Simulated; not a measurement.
**A correction line for PBE0-D4/def2-TZVPP: atomisation enthalpy at 298 K**

The atomisation enthalpy at 298 K in kJ/mol of 8 carbon molecules: x at PBE0-D4/def2-TZVPP, y from tabulated heats of molecules and atoms (Active Thermochemical Tables, CRC Handbook of Chemistry and Physics). Shapes, held fixed at every level: PBE0-D4/def2-TZVP. Flexible molecules stand in one conformer, not always the lowest. Computed values hold a harmonic thermal term (PBE/def2-SVP, PBE0-D4/def2-TZVP) and the atoms' spin-orbit lowering. Programs: an electronic-structure code.

| molecule | x (kJ/mol) | y (kJ/mol) |
| --- | --- | --- |
| C3H6 (propene) | 3455 | 3438 |
| C3H7I (2-iodopropane) | 3838 | 3824 |
| C3H7I (1-iodopropane) | 3839 | ? |
| C3H8 (propane) | 4012 | 3999 |
| C4H8 (trans-2-butene) | 4652 | 4623 |
| C4H10 (isobutane) | 5202 | 5183 |
| C5H10 (2-methyl-2-butene) | 5846 | 5806 |
| C6H10 (SMILES CC1CC=CC1) | 6540 | 6467 |

Task: Fit y = c + s·x to the known rows and predict y for C3H7I (1-iodopropane).

Result: 
1. Means of the 7 rows: x = 4792.14, y = 4762.9.
2. Σ(Δx)² = 7660205, Σ(Δx·Δy) = 7532965, so the slope is 7532965/7660205 = 0.98339.
3. Intercept: 4762.9 − (0.98339) × 4792.14 = 50.4. The largest residual of the fit is 17.
4. C3H7I (1-iodopropane): 50.4 + 0.98339 × 3839 = 3826 kJ/mol.

The tabulated heats give 3813 kJ/mol, so the prediction is off by +13 kJ/mol, within the largest residual. Uncorrected, PBE0-D4/def2-TZVPP misses C3H7I (1-iodopropane) by +26 kJ/mol, and the other rows by 29 on average. With references in doubt, neither the misses nor the line can be laid on the level alone. Left out in turn, the other rows are missed by 12 kJ/mol on average, so much of the error is systematic among these molecules. The heats of C3H7I (2-iodopropane), C3H7I (1-iodopropane) come from older tables and can be uncertain by 10 kJ/mol or more. The molecules' own spin-orbit lowering is left out, so errors for iodides read a little too negative. The tabulated value of C6H10 is in doubt (older tables, estimates, or at odds with other calculations) and kept here. For atoms past krypton def2 sets carry core potentials with scalar relativity.

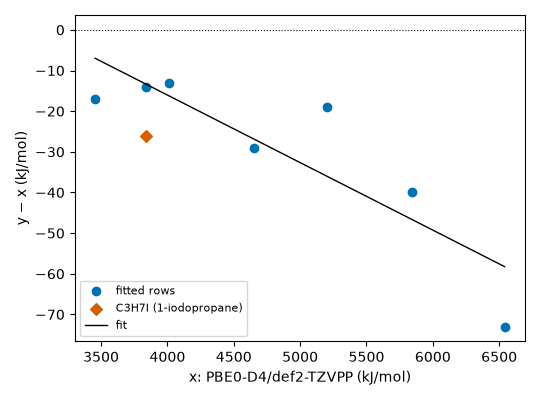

The correction y − x against x, with the fitted line and the withheld molecule.

Run times: 16 timed runs behind this (inputs of 9 to 16 atoms) needed 1.2 s to 3.7 min of wall time each (median 21 s), on 1 to 4 threads of various AMD EPYC, Arm Neoverse and Intel Xeon processors (where recorded), plus one NVIDIA H100 GPU for 2 of the runs. For example: PBE0-D4/def2-TZVPP single point (8 runs), 1.2 to 3.2 s each on 2 to 4 threads, plus one NVIDIA H100 GPU for one of the runs; PBE0-D4/def2-TZVP vibrational analysis (7 runs), 38 s to 3.7 min each on 2 to 4 threads, plus one NVIDIA H100 GPU for one of the runs. This isn't a like-for-like benchmark. Some hosts and some GPUs were shared with other jobs. The program was a development build.
